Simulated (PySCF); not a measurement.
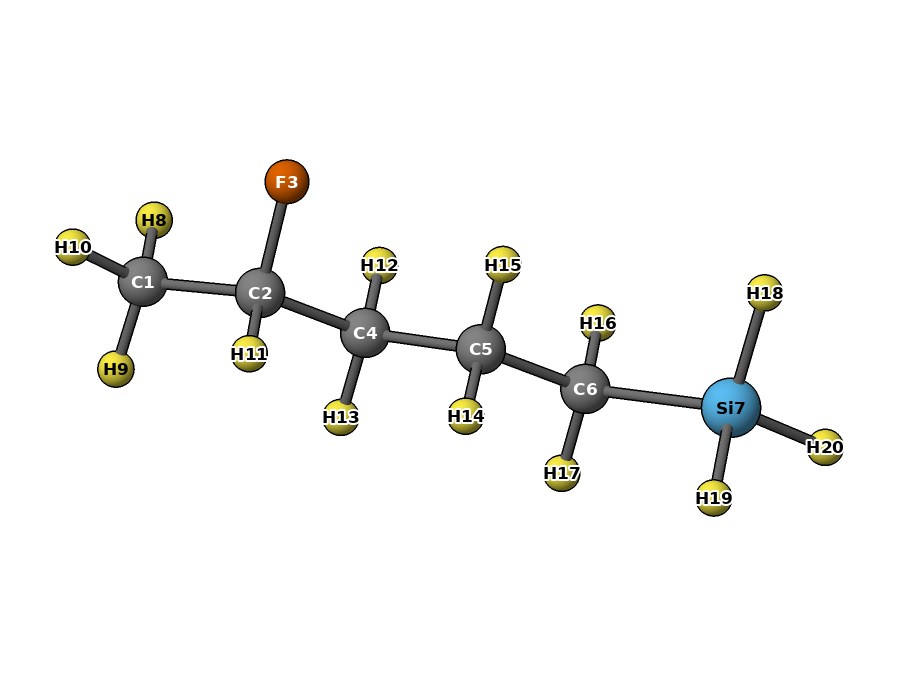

The questions are on isotropic NMR shieldings of the C atoms. Computed geometry: GFN2-xTB optimisation. No frequency run is at hand to confirm it as a minimum. Level of theory: GIAO PBE0/pcSseg-1 NMR shielding, non-relativistic, gas phase (PySCF 2.14.0).

List the isotropic NMR shieldings of the C atoms.

```tsv
atom	σ (ppm)
C1	162.5
C2	93.1
C4	139.6
C5	158.7
C6	174.6
```

The geometry is semi-empirical. Around Si such bond lengths and angles can be off by a tenth of an ångström or more and by several degrees, and values that hang on the shape move with them.

Run time: the PBE0/pcSseg-1 NMR shielding run behind this (20 atoms in its input) took 63 s on one thread of Arm Neoverse N1, with a peak memory of 0.84 GiB. The host was shared with other jobs, which can slow a run.
